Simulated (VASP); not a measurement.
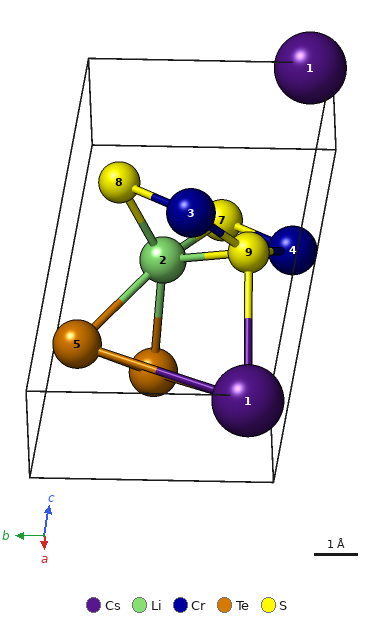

The input geometry (ball-and-stick view of the cell of the calculation, seen at an oblique angle; atoms are numbered from 1 in the order of the input).

Geometry relaxation of CsLiCr2Te2S3 (part 1 of 5)

- system: CsLiCr2Te2S3 (Cm, 9 atoms in the cell)
- method: Kohn-Sham DFT of a periodic cell, PBEsol, VASP PAW PBE potentials, recommended (VASP 6.6.1)

The structure was built on a prototype by a generator; it need not be a known phase. The run did not end well. It belongs to a series of runs on one base structure; here: xc = PBEsol.

**INCAR**
```
PREC = Accurate ; ENCUT = 600
EDIFF = 1E-6 ; ISMEAR = -1
SIGMA = 0.05 ; LREAL = F
LASPH = T ; NELM = 150
ALGO = Fast ; ISIF = 3
LWAVE = F ; LCHARG = F
ISPIN = 2 ; MAGMOM = 0 0 3 3 0 0 0 0 0
LORBIT = 11 ; LMAXMIX = 4
GGA = PS ; IBRION = 2
NSW = 40 ; EDIFFG = -0.01
KPAR = 4
```

**KPOINTS**
```
Automatic mesh
0
Gamma
  5 5 4
```

**POSCAR**
```
CsLiCr2Te2S3
1.0
    3.4216200000     -5.1806900000      0.0078400000
    3.4216200000      5.1806900000      0.0078400000
   -2.9041100000      0.0000000000      7.4309300000
Cs Li Cr Te S
1 1 2 2 3
Direct
    0.0937400000      0.0937400000      0.0085300000
    0.5887500000      0.5887500000      0.5533600000
    0.0564600000      0.4675500000      0.5579000000
    0.4675500000      0.0564600000      0.5579000000
    0.5648600000      0.8735700000      0.2903500000
    0.8735700000      0.5648600000      0.2903500000
    0.8115100000      0.3969700000      0.7334700000
    0.3969700000      0.8115100000      0.7334700000
    0.2140400000      0.2140400000      0.4837100000
```

Run on 4 threads of Intel Xeon (Sapphire Rapids), 256 GiB of memory available, shared host.

Launched with:
```bash
cat potpaw_PBE.64/Cs_sv/POTCAR potpaw_PBE.64/Li_sv/POTCAR potpaw_PBE.64/Cr_pv/POTCAR potpaw_PBE.64/Te/POTCAR potpaw_PBE.64/S/POTCAR > POTCAR
mpirun -np 4 vasp_std > vasp.out
```

**OSZICAR**
```
N       E                     dE             d eps       ncg     rms          rms(c)
DAV:   1     0.591013785020E+03    0.59101E+03   -0.32430E+04  6136   0.156E+03
DAV:   2     0.164491732113E+02   -0.57456E+03   -0.55589E+03  6320   0.350E+02
DAV:   3    -0.505149875517E+02   -0.66964E+02   -0.65322E+02  8074   0.111E+02
DAV:   4    -0.539445403478E+02   -0.34296E+01   -0.34094E+01  8134   0.222E+01
DAV:   5    -0.542387671307E+02   -0.29423E+00   -0.29402E+00  9596   0.470E+00    0.262E+01
RMM:   6    -0.695963248715E+02   -0.15358E+02   -0.14375E+02  5616   0.607E+01    0.436E+01
RMM:   7    -0.482283664781E+02    0.21368E+02   -0.25358E+01  5552   0.312E+01    0.109E+01
RMM:   8    -0.484094717996E+02   -0.18111E+00   -0.17450E+00  5885   0.640E+00    0.470E+00
RMM:   9    -0.484289942047E+02   -0.19522E-01   -0.77611E-01  6256   0.292E+00    0.280E+00
RMM:  10    -0.484284717307E+02    0.52247E-03   -0.21401E-01  7103   0.193E+00    0.862E-01
RMM:  11    -0.484339919269E+02   -0.55202E-02   -0.59971E-02  7785   0.888E-01    0.400E-01
RMM:  12    -0.484344578873E+02   -0.46596E-03   -0.11054E-02  7657   0.455E-01    0.247E-01
RMM:  13    -0.484355744199E+02   -0.11165E-02   -0.67757E-03  7555   0.320E-01    0.123E-01
RMM:  14    -0.484360734245E+02   -0.49900E-03   -0.32313E-03  8648   0.212E-01    0.104E-01
RMM:  15    -0.484363019713E+02   -0.22855E-03   -0.17423E-03  8840   0.137E-01    0.534E-02
RMM:  16    -0.484364355851E+02   -0.13361E-03   -0.88824E-04  8346   0.102E-01    0.191E-02
RMM:  17    -0.484364956659E+02   -0.60081E-04   -0.59113E-04  8895   0.728E-02    0.184E-02
RMM:  18    -0.484365277830E+02   -0.32117E-04   -0.30999E-04  8265   0.516E-02    0.168E-02
RMM:  19    -0.484365462660E+02   -0.18483E-04   -0.17910E-04  7546   0.383E-02    0.158E-02
RMM:  20    -0.484365566616E+02   -0.10396E-04   -0.99904E-05  7294   0.298E-02    0.819E-03
RMM:  21    -0.484365632283E+02   -0.65667E-05   -0.64774E-05  6823   0.240E-02    0.267E-03
RMM:  22    -0.484365668500E+02   -0.36217E-05   -0.36978E-05  6109   0.195E-02    0.151E-03
RMM:  23    -0.484365690533E+02   -0.22033E-05   -0.23514E-05  5402   0.165E-02    0.688E-04
RMM:  24    -0.484365703820E+02   -0.13286E-05   -0.14982E-05  5037   0.148E-02    0.898E-04
RMM:  25    -0.484365712373E+02   -0.85536E-06   -0.10164E-05  4614   0.137E-02    0.117E-03
RMM:  26    -0.484365717991E+02   -0.56175E-06   -0.73745E-06  4561   0.132E-02
   1 F= -.48436572E+02 E0= -.48422154E+02  d E =-.484366E+02  mag=     4.0097
       N       E                     dE             d eps       ncg     rms          rms(c)
DAV:   1    -0.509487032818E+02   -0.25121E+01   -0.37166E+01  6082   0.479E+01    0.145E+01
RMM:   2    -0.561038735046E+02   -0.51552E+01   -0.36288E+01  5546   0.337E+01    0.258E+01
RMM:   3    -0.486929362738E+02    0.74109E+01   -0.95962E+00  5621   0.191E+01    0.632E+00
RMM:   4    -0.485299939595E+02    0.16294E+00   -0.78797E-01  5843   0.448E+00    0.217E+00
RMM:   5    -0.485203530601E+02    0.96409E-02   -0.24675E-01  6102   0.184E+00    0.146E+00
RMM:   6    -0.485168306737E+02    0.35224E-02   -0.44171E-02  7137   0.879E-01    0.106E+00
RMM:   7    -0.485164218675E+02    0.40881E-03   -0.11123E-02  7587   0.474E-01    0.609E-01
RMM:   8    -0.485162941972E+02    0.12767E-03   -0.73729E-03  7032   0.416E-01    0.181E-01
RMM:   9    -0.485164623861E+02   -0.16819E-03   -0.32544E-03  8366   0.237E-01    0.890E-02
RMM:  10    -0.485165669929E+02   -0.10461E-03   -0.12839E-03  9206   0.126E-01    0.987E-02
RMM:  11    -0.485166183782E+02   -0.51385E-04   -0.54455E-04  9081   0.789E-02    0.706E-02
RMM:  12    -0.485166436362E+02   -0.25258E-04   -0.27206E-04  8582   0.573E-02    0.245E-02
RMM:  13    -0.485166576494E+02   -0.14013E-04   -0.16249E-04  8448   0.432E-02    0.100E-02
RMM:  14    -0.485166674983E+02   -0.98489E-05   -0.95960E-05  7614   0.319E-02    0.604E-03
RMM:  15    -0.485166724547E+02   -0.49564E-05   -0.47264E-05  6788   0.243E-02    0.465E-03
RMM:  16    -0.485166754902E+02   -0.30355E-05   -0.27623E-05  6209   0.197E-02    0.173E-03
RMM:  17    -0.485166770488E+02   -0.15586E-05   -0.16122E-05  5652   0.167E-02    0.756E-04
RMM:  18    -0.485166779604E+02   -0.91154E-06   -0.98891E-06  5050   0.147E-02
   2 F= -.48516678E+02 E0= -.48503127E+02  d E =-.801062E-01  mag=     4.0016
       N       E                     dE             d eps       ncg     rms          rms(c)
DAV:   1    -0.486074867326E+02   -0.90810E-01   -0.12252E+00  6558   0.883E+00    0.289E+00
RMM:   2    -0.488853140241E+02   -0.27783E+00   -0.95107E-01  5548   0.553E+00    0.558E+00
RMM:   3    -0.485236210787E+02    0.36169E+00   -0.34799E-01  5624   0.386E+00    0.482E-01
RMM:   4    -0.485220466107E+02    0.15745E-02   -0.47257E-02  5757   0.705E-01    0.362E-01
RMM:   5    -0.485212003200E+02    0.84629E-03   -0.37849E-03  6437   0.279E-01    0.245E-01
RMM:   6    -0.485211831360E+02    0.17184E-04   -0.86466E-04  7658   0.114E-01    0.246E-01
RMM:   7    -0.485212264479E+02   -0.43312E-04   -0.25245E-04  8100   0.581E-02    0.291E-01
RMM:   8    -0.485210539176E+02    0.17253E-03   -0.73944E-04  7161   0.964E-02    0.612E-02
RMM:   9    -0.485210528283E+02    0.10893E-05   -0.11069E-04  7124   0.490E-02    0.773E-02
RMM:  10    -0.485210505150E+02    0.23133E-05   -0.38095E-05  7991   0.251E-02    0.658E-02
RMM:  11    -0.485210452425E+02    0.52725E-05   -0.15158E-05  6617   0.148E-02    0.468E-02
RMM:  12    -0.485210411005E+02    0.41420E-05   -0.26149E-05  6897   0.170E-02    0.105E-02
RMM:  13    -0.485210415455E+02   -0.44494E-06   -0.62230E-06  5520   0.104E-02
   3 F= -.48521042E+02 E0= -.48507402E+02  d E =-.844697E-01  mag=     4.0023
       N       E                     dE             d eps       ncg     rms          rms(c)
DAV:   1    -0.485652073712E+02   -0.44166E-01   -0.10943E+00  6414   0.944E+00    0.182E+00
RMM:   2    -0.486796762778E+02   -0.11447E+00   -0.48194E-01  5579   0.405E+00    0.361E+00
RMM:   3    -0.485340759153E+02    0.14560E+00   -0.16338E-01  5636   0.267E+00    0.453E-01
RMM:   4    -0.485327736920E+02    0.13022E-02   -0.17901E-02  6097   0.646E-01    0.223E-01
RMM:   5    -0.485328012573E+02   -0.27565E-04   -0.38887E-03  6740   0.294E-01    0.170E-01
RMM:   6    -0.485328109335E+02   -0.96762E-05   -0.72766E-04  8026   0.129E-01    0.114E-01
RMM:   7    -0.485327988545E+02    0.12079E-04   -0.28456E-04  7489   0.700E-02    0.340E-02
RMM:   8    -0.485328066027E+02   -0.77482E-05   -0.14487E-04  8134   0.484E-02    0.174E-02
RMM:   9    -0.485328095954E+02   -0.29927E-05   -0.67103E-05  8287   0.286E-02    0.193E-02
RMM:  10    -0.485328123739E+02   -0.27786E-05   -0.32757E-05  6998   0.179E-02    0.159E-02
RMM:  11    -0.485328134674E+02   -0.10934E-05   -0.11872E-05  5834   0.131E-02    0.586E-03
RMM:  12    -0.485328140196E+02   -0.55224E-06   -0.51432E-06  4754   0.105E-02
   4 F= -.48532814E+02 E0= -.48518891E+02  d E =-.117725E-01  mag=     4.0028
       N       E                     dE             d eps       ncg     rms          rms(c)
DAV:   1    -0.488142640458E+02   -0.28145E+00   -0.90491E+00  6388   0.271E+01    0.516E+00
RMM:   2    -0.496918961859E+02   -0.87763E+00   -0.42257E+00  5580   0.119E+01    0.102E+01
RMM:   3    -0.485648555906E+02    0.11270E+01   -0.13265E+00  5650   0.756E+00    0.159E+00
RMM:   4    -0.485512776172E+02    0.13578E-01   -0.13873E-01  6110   0.191E+00    0.658E-01
RMM:   5    -0.485510896594E+02    0.18796E-03   -0.35883E-02  6620   0.869E-01    0.505E-01
RMM:   6    -0.485512836992E+02   -0.19404E-03   -0.69387E-03  8101   0.396E-01    0.353E-01
RMM:   7    -0.485511413597E+02    0.14234E-03   -0.24309E-03  7614   0.204E-01    0.118E-01
RMM:   8    -0.485512148026E+02   -0.73443E-04   -0.13395E-03  8100   0.145E-01    0.527E-02
RMM:   9    -0.485512480783E+02   -0.33276E-04   -0.60471E-04  8984   0.883E-02    0.561E-02
RMM:  10    -0.485512753533E+02   -0.27275E-04   -0.30065E-04  8925   0.523E-02    0.482E-02
RMM:  11    -0.485512858704E+02   -0.10517E-04   -0.12012E-04  8183   0.350E-02    0.225E-02
RMM:  12    -0.485512926812E+02   -0.68108E-05   -0.65497E-05  7413   0.254E-02    0.853E-03
RMM:  13    -0.485512958015E+02   -0.31203E-05   -0.32946E-05  6100   0.189E-02    0.498E-03
RMM:  14    -0.485512973839E+02   -0.15824E-05   -0.17128E-05  5810   0.153E-02    0.269E-03
RMM:  15    -0.485512982978E+02   -0.91386E-06   -0.89946E-06  5007   0.131E-02
   5 F= -.48551298E+02 E0= -.48536272E+02  d E =-.302568E-01  mag=     4.0051
       N       E                     dE             d eps       ncg     rms          rms(c)
DAV:   1    -0.485765794888E+02   -0.25282E-01   -0.82298E-01  6424   0.816E+00    0.158E+00
RMM:   2    -0.486622461999E+02   -0.85667E-01   -0.35888E-01  5589   0.350E+00    0.312E+00
RMM:   3    -0.485532254831E+02    0.10902E+00   -0.12122E-01  5672   0.230E+00    0.388E-01
RMM:   4    -0.485522282826E+02    0.99720E-03   -0.13473E-02  6162   0.560E-01    0.194E-01
RMM:   5    -0.485522711238E+02   -0.42841E-04   -0.31284E-03  7021   0.266E-01    0.149E-01
RMM:   6    -0.485522778687E+02   -0.67448E-05   -0.57327E-04  8186   0.110E-01    0.101E-01
RMM:   7    -0.485522701185E+02    0.77501E-05   -0.23123E-04  7697   0.627E-02    0.332E-02
RMM:   8    -0.485522775575E+02   -0.74389E-05   -0.12222E-04  8218   0.438E-02    0.154E-02
RMM:   9    -0.485522802577E+02   -0.27003E-05   -0.59717E-05  8181   0.275E-02    0.165E-02
RMM:  10    -0.485522828481E+02   -0.25903E-05   -0.30102E-05  6953   0.178E-02    0.134E-02
RMM:  11    -0.485522838538E+02   -0.10058E-05   -0.10536E-05  5659   0.133E-02    0.465E-03
RMM:  12    -0.485522844202E+02   -0.56636E-06   -0.56533E-06  4969   0.111E-02
   6 F= -.48552284E+02 E0= -.48536875E+02  d E =-.312429E-01  mag=     4.0063
       N       E                     dE             d eps       ncg     rms          rms(c)
DAV:   1    -0.485647796546E+02   -0.12496E-01   -0.18319E+00  7244   0.173E+01    0.158E+00
RMM:   2    -0.486536601781E+02   -0.88881E-01   -0.43807E-01  5798   0.411E+00    0.284E+00
RMM:   3    -0.485615315601E+02    0.92129E-01   -0.13498E-01  5694   0.249E+00    0.514E-01
RMM:   4    -0.485606731604E+02    0.85840E-03   -0.23724E-02  6366   0.763E-01    0.281E-01
RMM:   5    -0.485605100512E+02    0.16311E-03   -0.46964E-03  7097   0.318E-01    0.200E-01
RMM:   6    -0.485604735638E+02    0.36487E-04   -0.94485E-04  8384   0.135E-01    0.111E-01
RMM:   7    -0.485604685713E+02    0.49925E-05   -0.38613E-04  8328   0.795E-02    0.464E-02
RMM:   8    -0.485604794052E+02   -0.10834E-04   -0.19793E-04  8462   0.526E-02    0.251E-02
RMM:   9    -0.485604864887E+02   -0.70836E-05   -0.81903E-05  8771   0.320E-02    0.182E-02
RMM:  10    -0.485604899940E+02   -0.35052E-05   -0.34410E-05  7002   0.204E-02    0.753E-03
RMM:  11    -0.485604916547E+02   -0.16607E-05   -0.16873E-05  6096   0.160E-02    0.355E-03
RMM:  12    -0.485604924582E+02   -0.80346E-06   -0.87230E-06  5263   0.127E-02
   7 F= -.48560492E+02 E0= -.48544986E+02  d E =-.820804E-02  mag=     4.0059
       N       E                     dE             d eps       ncg     rms          rms(c)
DAV:   1    -0.485768631219E+02   -0.16371E-01   -0.54829E+00  7226   0.299E+01    0.273E+00
RMM:   2    -0.488437014819E+02   -0.26684E+00   -0.13476E+00  5785   0.721E+00    0.495E+00
RMM:   3    -0.485687519380E+02    0.27495E+00   -0.40677E-01  5688   0.432E+00    0.940E-01
RMM:   4    -0.485654200727E+02    0.33319E-02   -0.68174E-02  6304   0.134E+00    0.472E-01
RMM:   5    -0.485652217349E+02    0.19834E-03   -0.17836E-02  7040   0.603E-01    0.355E-01
RMM:   6    -0.485651766877E+02    0.45047E-04   -0.30667E-03  8487   0.239E-01    0.211E-01
RMM:   7    -0.485651683268E+02    0.83609E-05   -0.12112E-03  8435   0.138E-01    0.898E-02
RMM:   8    -0.485651887269E+02   -0.20400E-04   -0.60274E-04  8293   0.946E-02    0.415E-02
RMM:   9    -0.485652124302E+02   -0.23703E-04   -0.27455E-04  9101   0.583E-02    0.363E-02
RMM:  10    -0.485652235139E+02   -0.11084E-04   -0.11003E-04  8809   0.359E-02    0.199E-02
RMM:  11    -0.485652286534E+02   -0.51394E-05   -0.53310E-05  7559   0.251E-02    0.663E-03
RMM:  12    -0.485652316234E+02   -0.29701E-05   -0.30533E-05  6625   0.197E-02    0.545E-03
RMM:  13    -0.485652330641E+02   -0.14406E-05   -0.15133E-05  5639   0.155E-02    0.357E-03
RMM:  14    -0.485652338521E+02   -0.78803E-06   -0.89650E-06  5114   0.134E-02
   8 F= -.48565234E+02 E0= -.48549546E+02  d E =-.129494E-01  mag=     4.0053
       N       E                     dE             d eps       ncg     rms          rms(c)
DAV:   1    -0.485813303795E+02   -0.16097E-01   -0.97455E-01  6972   0.107E+01    0.131E+00
RMM:   2    -0.486386774199E+02   -0.57347E-01   -0.26101E-01  5796   0.316E+00    0.243E+00
RMM:   3    -0.485715475330E+02    0.67130E-01   -0.84466E-02  5729   0.198E+00    0.398E-01
RMM:   4    -0.485705544017E+02    0.99313E-03   -0.12274E-02  6379   0.572E-01    0.199E-01
RMM:   5    -0.485705586366E+02   -0.42349E-05   -0.30848E-03  7151   0.259E-01    0.135E-01
RMM:   6    -0.485705794748E+02   -0.20838E-04   -0.62797E-04  8511   0.109E-01    0.860E-02
RMM:   7    -0.485705909611E+02   -0.11486E-04   -0.27299E-04  8297   0.615E-02    0.335E-02
RMM:   8    -0.485706028761E+02   -0.11915E-04   -0.14228E-04  8542   0.413E-02    0.175E-02
RMM:   9    -0.485706081321E+02   -0.52560E-05   -0.64581E-05  8013   0.262E-02    0.150E-02
RMM:  10    -0.485706109593E+02   -0.28272E-05   -0.28351E-05  6186   0.179E-02    0.709E-03
RMM:  11    -0.485706124490E+02   -0.14897E-05   -0.14263E-05  5745   0.142E-02    0.258E-03
RMM:  12    -0.485706131243E+02   -0.67531E-06   -0.70636E-06  4952   0.118E-02
   9 F= -.48570613E+02 E0= -.48554940E+02  d E =-.537927E-02  mag=     4.0040
```

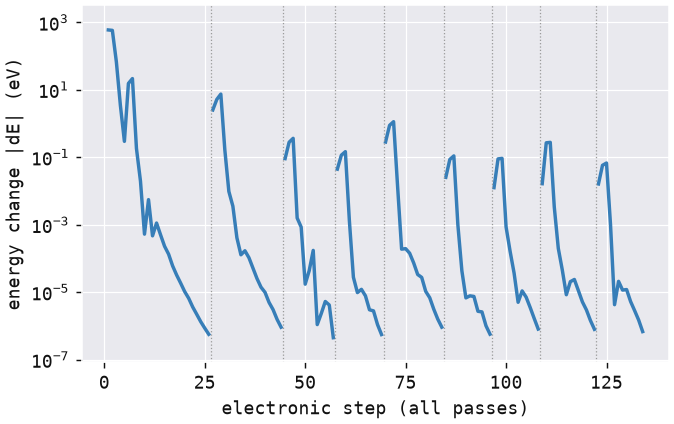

Convergence of the self-consistent field: energy change |dE| against the electronic step. Each stretch between dotted lines is the SCF of one geometry step of a relaxation. The 9 ionic steps take 12 to 26 electronic steps each. The density is held fixed in the first few steps, and dE rises again when its update begins.

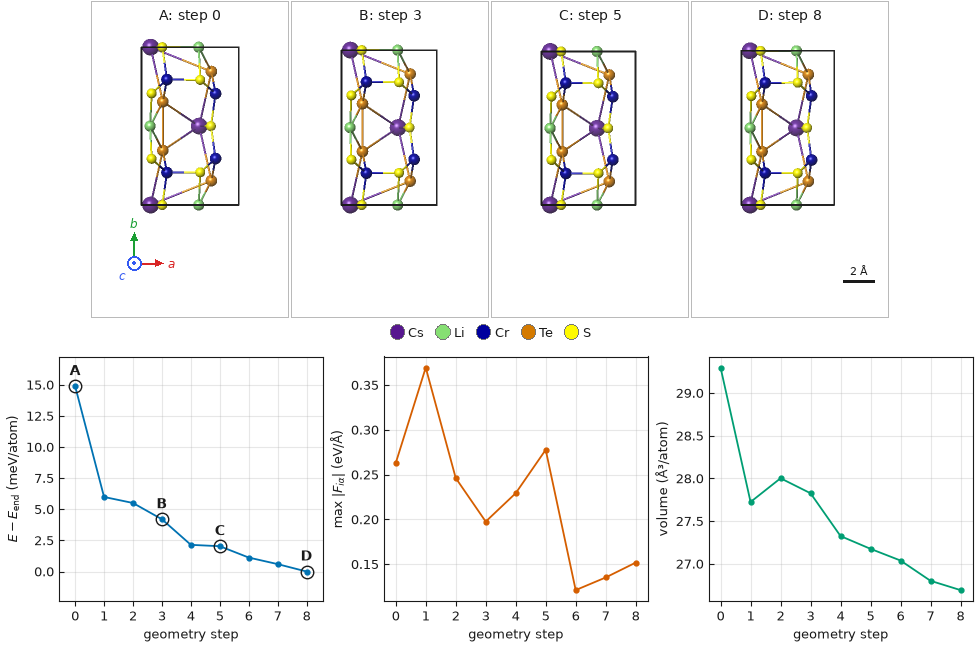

Frames of the relaxation (ball-and-stick view of the cell 2 times as large as that of the calculation, set on its symmetry axes, along the c axis) above the curves, on which the letters mark them (steps are counted from 0).

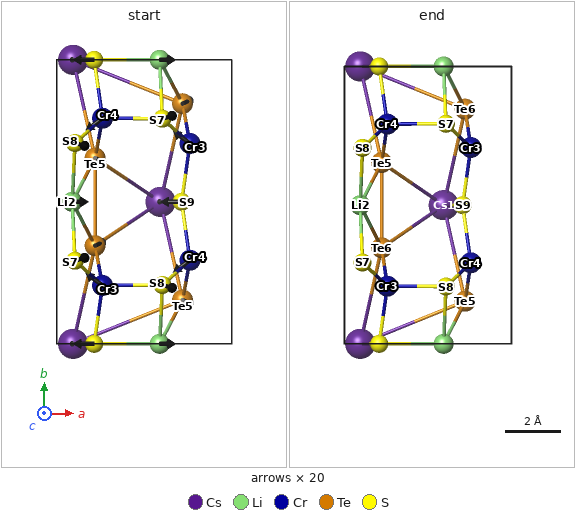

Before (left) and after (right) the relaxation, at one scale (ball-and-stick view of the cell 2 times as large as that of the calculation, set on its symmetry axes, along the c axis). The black arrows give the displacements (without the part carried along by the change of the cell), magnified 20 times. The run was cut off at its time limit before the relaxation converged, so the last structure is only a point on the way. The largest moves relative to the cell, 0.069 Å, are those of S7 and S8. By element the largest moves are S 0.069 Å, Te 0.059 Å, Cr 0.039 Å, Li 0.033 Å, Cs 0.008 Å. The drawn cell changes as follows: a 6.843 → 6.557 Å (−4.2 %), b 10.361 → 10.120 Å (−2.3 %), c 7.978 → 7.803 Å (−2.2 %), β 111.2° → 111.9°; the volume changes by −8.9 %. Among the contacts that change: Cs1–S7 3.915 → 3.725 Å, Cs1–Te5 4.284 → 4.102 Å, Cs1–S9 3.577 → 3.470 Å, Te5–Te6 3.199 → 3.110 Å. Among the angles that change: Cr3–S7–Cr4 104.0° → 99.8°, S7–Cr3–S8 103.6° → 100.0°, Te6–Cr3–S7 111.3° → 114.8°. The space group stays Cm (No. 8). The energy falls by 14.9 meV per atom in 8 geometry steps. Largest force component: 0.26 eV/Å at the start, 0.15 eV/Å at the end. (Atoms are counted from 1 in the order of the input.)

**Parts of OUTCAR**
```
PREC = Accurate
   ENCUT = 600
   EDIFF = 1E-6
   ISMEAR = -1
   LREAL = F
   LASPH = T
   NELM = 150
   ISIF = 3
   ISPIN = 2
   LORBIT = 11
   GGA = PS
   IBRION = 2
   NSW = 40
   EDIFFG = -0.01

 ion  position               nearest neighbor table
   1  0.094  0.094  0.009-
   2  0.589  0.589  0.553-   9 2.42   8 2.56   7 2.56   6 3.02   5 3.02
   3  0.056  0.468  0.558-   9 2.20   7 2.24   8 2.25   6 2.51
   4  0.468  0.056  0.558-   9 2.20   8 2.24   7 2.25   5 2.51
   5  0.565  0.874  0.290-   4 2.51   2 3.02   6 3.20
   6  0.874  0.565  0.290-   3 2.51   2 3.02   5 3.20
   7  0.812  0.397  0.733-   3 2.24   4 2.25   2 2.56
   8  0.397  0.812  0.733-   4 2.24   3 2.25   2 2.56
   9  0.214  0.214  0.484-   3 2.20   4 2.20   2 2.42

  LATTYP: Found a base centered monoclinic cell.
 ALAT       =     6.8432579639
 B/A-ratio  =     1.5141004555
 C/A-ratio  =     1.1658564481
 COS(beta)  =    -0.3618680181

  Lattice vectors:

 A1 = (   3.4216200000,  -5.1806900000,   0.0078400000)
 A2 = (   3.4216200000,   5.1806900000,   0.0078400000)
 A3 = (  -2.9041100000,   0.0000000000,   7.4309300000)

Analysis of symmetry for initial positions (statically):
=====================================================================
 Subroutine PRICEL returns:
 Original cell was already a primitive cell.

 Routine SETGRP: Setting up the symmetry group for a
 base centered monoclinic supercell.
```

Run time: the PBEsol cell relaxation behind this (9 atoms in its input) was stopped at its time limit after 56 min of wall time on 4 MPI ranks of Intel Xeon Platinum 8488C (Sapphire Rapids). The machine was shared with other jobs, which can slow a run.
